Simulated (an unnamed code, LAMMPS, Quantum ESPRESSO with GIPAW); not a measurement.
# From local structure to NMR parameters in Ge4Si13O34

The model is an amorphous germanium-doped silica of 51 atoms, Ge4Si13O34, relaxed by DFT.

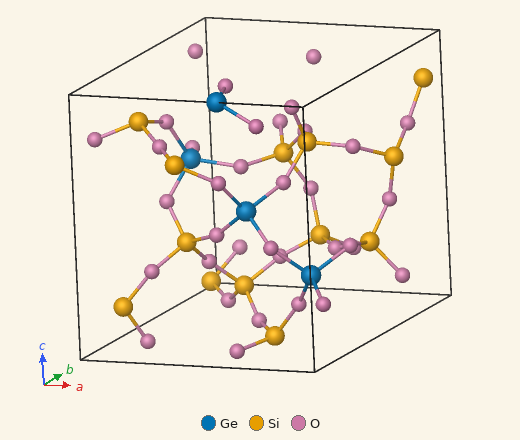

The relaxed model (germanium blue, silicon orange, oxygen pink). Bonds to atoms that aren't drawn are left out. Some periodic images of atoms are drawn too.

```csv
atom,surroundings,further,mean bond (Å),bridge angle (°)
Ge1,Ge[4],next 4 Si,1.759,134
Ge2,Ge[4],next 4 Si,1.758,141
Ge3,Ge[4],"next 1 Ge, 3 Si",1.756,146
Ge4,Ge[4],"next 1 Ge, 3 Si",1.761,140
Si5,Q4,"next 1 Ge, 3 Si",1.633,139
Si6,Q4,"next 2 Ge, 2 Si",1.629,147
Si7,Q4,"next 1 Ge, 3 Si",1.631,142
Si8,Q4,"next 1 Ge, 3 Si",1.635,147
Si9,Q4,"next 2 Ge, 2 Si",1.624,149
Si10,Q4,next 4 Si,1.622,149
Si11,Q4,"next 1 Ge, 3 Si",1.631,146
Si12,Q4,next 4 Si,1.628,147
Si13,Q4,"next 2 Ge, 2 Si",1.633,140
Si14,Q4,"next 1 Ge, 3 Si",1.624,144
Si15,Q4,"next 1 Ge, 3 Si",1.634,137
Si16,Q4,"next 1 Ge, 3 Si",1.638,150
Si17,Q4,"next 1 Ge, 3 Si",1.625,145
O18,bridging Si-O-Si,-,1.615,152
O19,bridging Si-O-Si,-,1.641,141
O20,bridging Si-O-Si,-,1.629,145
O21,bridging Si-O-Si,-,1.645,138
O22,bridging Si-O-Si,-,1.612,154
O23,bridging Ge-O-Ge,-,1.764,126
O24,bridging Ge-O-Si,-,1.693,161
O25,bridging Ge-O-Si,-,1.693,154
O26,bridging Ge-O-Si,-,1.701,140
O27,bridging Ge-O-Si,-,1.692,147
O28,bridging Si-O-Si,-,1.633,132
O29,bridging Si-O-Si,-,1.619,157
O30,bridging Si-O-Si,-,1.629,148
O31,bridging Ge-O-Si,-,1.703,124
O32,bridging Ge-O-Si,-,1.688,136
O33,bridging Ge-O-Si,-,1.701,128
O34,bridging Si-O-Si,-,1.629,129
O35,bridging Si-O-Si,-,1.633,138
O36,bridging Si-O-Si,-,1.625,143
O37,bridging Ge-O-Si,-,1.693,158
O38,bridging Ge-O-Si,-,1.688,134
O39,bridging Si-O-Si,-,1.635,140
O40,bridging Si-O-Si,-,1.632,148
O41,bridging Ge-O-Si,-,1.706,129
O42,bridging Ge-O-Si,-,1.701,134
O43,bridging Ge-O-Si,-,1.695,169
O44,bridging Ge-O-Si,-,1.698,141
O45,bridging Si-O-Si,-,1.627,149
O46,bridging Si-O-Si,-,1.619,155
O47,bridging Si-O-Si,-,1.620,166
O48,bridging Si-O-Si,-,1.626,139
O49,bridging Si-O-Si,-,1.633,144
O50,bridging Si-O-Si,-,1.627,151
O51,bridging Ge-O-Si,-,1.699,135
```

Q: Estimate the NMR parameters of these atoms (PBE; GIPAW shieldings, PAW field gradients).

Shifts follow from reference lines fitted to measured solids with this functional and these files. 29Si: δ = (307.6 − σ) / 1.246, zero at TMS, fitted to 11 measured sites in Al2Si2O5(OH)4, Al2SiO5, BaSiO3, Li2Si2O5, LiAlSi2O6, Mg3Si4O10(OH)2, Na2Si2O5, SiO2 and SrLi2SiO4 and others, with a scatter of 1.4 ppm (standard error over the points kept); 17O: δ = (263.5 − σ) / 1.182, zero at liquid water, fitted to 7 measured sites in Al2O3, Li2SO4·H2O, MgO, Na2Si2O5 and SiO2, with a scatter of 5.0 ppm (standard error over the points kept). Those crystals were relaxed in atoms and cell by the unnamed code on the PAW set used for this model (soft_1). The σ that goes into the lines is σ_iso plus the shape term of a spherical sample, 7.2 ppm here. The silicon line rests on four-coordinate oxides alone. Of the shifts, some of 29Si (fitted from -108.5 to -68 ppm) lie beyond the fitted range, where the error can exceed the scatter.

σ_iso holds no macroscopic shape term. C_Q is for 73Ge and 17O.

| atom | σ_iso (ppm) | span (ppm) | δ_iso (ppm) | C_Q (MHz) | η_Q |
| --- | --- | --- | --- | --- | --- |
| Ge1 | 1377 | 75 | - | -23.8 | 0.79 |
| Ge2 | 1393 | 56 | - | -11.01 | 0.85 |
| Ge3 | 1408 | 51 | - | -17.17 | 0.95 |
| Ge4 | 1389 | 71 | - | -11.96 | 0.55 |
| Si5 | 425.7 | 29.0 | -100.6 | - | - |
| Si6 | 433.4 | 19.5 | -106.7 | - | - |
| Si7 | 429.5 | 10.3 | -103.6 | - | - |
| Si8 | 433.1 | 29.4 | -106.5 | - | - |
| Si9 | 435.4 | 9.6 | -108.3 | - | - |
| Si10 | 437.6 | 28.4 | -110.2 | - | - |
| Si11 | 433.0 | 19.5 | -106.4 | - | - |
| Si12 | 436.5 | 23.1 | -109.2 | - | - |
| Si13 | 424.8 | 15.9 | -99.9 | - | - |
| Si14 | 432.6 | 19.0 | -106.1 | - | - |
| Si15 | 424.1 | 16.4 | -99.3 | - | - |
| Si16 | 438.2 | 29.1 | -110.6 | - | - |
| Si17 | 432.7 | 19.6 | -106.2 | - | - |
| O18 | 210.8 | - | 38.5 | -6.27 | 0.10 |
| O19 | 220.2 | - | 30.6 | -6.69 | 0.14 |
| O20 | 219.1 | - | 31.4 | -6.44 | 0.15 |
| O21 | 205.2 | - | 43.2 | -6.54 | 0.24 |
| O22 | 206.5 | - | 42.2 | -6.19 | 0.13 |
| O23 | 171.5 | - | 71.7 | -8.08 | 0.74 |
| O24 | 202.5 | - | 45.5 | -8.49 | 0.05 |
| O25 | 195.4 | - | 51.5 | -8.17 | 0.19 |
| O26 | 194.4 | - | 52.4 | -7.64 | 0.24 |
| O27 | 205.3 | - | 43.2 | -8.07 | 0.25 |
| O28 | 193.2 | - | 53.4 | -5.54 | 0.33 |
| O29 | 211.5 | - | 37.9 | -6.49 | 0.07 |
| O30 | 203.8 | - | 44.4 | -6.38 | 0.19 |
| O31 | 185.1 | - | 60.2 | -7.07 | 0.55 |
| O32 | 184.5 | - | 60.7 | -7.05 | 0.42 |
| O33 | 179.8 | - | 64.8 | -7.06 | 0.44 |
| O34 | 203.9 | - | 44.3 | -5.53 | 0.44 |
| O35 | 209.6 | - | 39.5 | -6.30 | 0.34 |
| O36 | 196.4 | - | 50.7 | -6.06 | 0.20 |
| O37 | 199.2 | - | 48.3 | -8.37 | 0.01 |
| O38 | 190.6 | - | 55.6 | -7.45 | 0.32 |
| O39 | 203.9 | - | 44.3 | -6.21 | 0.26 |
| O40 | 209.3 | - | 39.7 | -6.53 | 0.24 |
| O41 | 185.0 | - | 60.3 | -7.53 | 0.39 |
| O42 | 195.0 | - | 51.8 | -7.63 | 0.26 |
| O43 | 209.4 | - | 39.7 | -8.81 | 0.04 |
| O44 | 193.3 | - | 53.3 | -7.83 | 0.25 |
| O45 | 203.4 | - | 44.7 | -6.30 | 0.13 |
| O46 | 203.0 | - | 45.1 | -6.28 | 0.11 |
| O47 | 206.3 | - | 42.3 | -6.71 | 0.13 |
| O48 | 199.6 | - | 48.0 | -5.74 | 0.25 |
| O49 | 208.5 | - | 40.4 | -6.30 | 0.21 |
| O50 | 211.8 | - | 37.7 | -6.55 | 0.20 |
| O51 | 196.1 | - | 50.9 | -7.89 | 0.39 |

Over the 13 sites of class Q4, δ_iso falls with the mean bridging angle, by 0.89 ppm for each degree (correlation -0.97). The shares of structural units belong to this one small cell, cooled at 20 K/ps, and are not those of a real glass. In tests on four oxide crystals this set-up gave field gradients 4 to 9 % above those of a second PAW code at oxygen, and 6 % below at Al in corundum. The response used a single k-point, (¼, ¼, ¼). In tests on three oxide cells of about 25 atoms that left errors of 1 to 3.5 ppm on Si and Al, under 1 ppm on B, Li and H and 5 to 12 ppm on O (r.m.s., against a shifted 2×2×2 mesh); other nuclei were not tested. Spans missed by up to 10 ppm on Si and Al and by tens of ppm on O, so none are given for anions.

Wall times in the study that this comes from, which may hold more runs than are used here (PBE, Si13Ge4O34, 51 atoms), on shared hosts:

| program | run | k-mesh | cutoff | hardware | wall time |
| --- | --- | --- | --- | --- | --- |
| unnamed code | SCF and fields at the nuclei | 2×2×2 | 420 eV | 4 threads of Arm Neoverse V2 | 41 s |

Each time is that of one step. Some steps read the files of earlier runs, which need not all be listed here.

[Logs are printed without paths, hosts, clocks, repeated set-up lines and the standing remarks that a program may print on its own settings, such as how far it seeks lower states.]

[Hosts, paths, dates, database ids (printed as entryN), source tags and the programs' standing remarks are cut or masked in the printed files.]

[Where a shifted k mesh is named, it is that of the shielding runs; field gradients and relaxations by the unnamed code can have run on the unshifted mesh.]

[This study's Quantum ESPRESSO runs used a patched development version (8.0dev).]
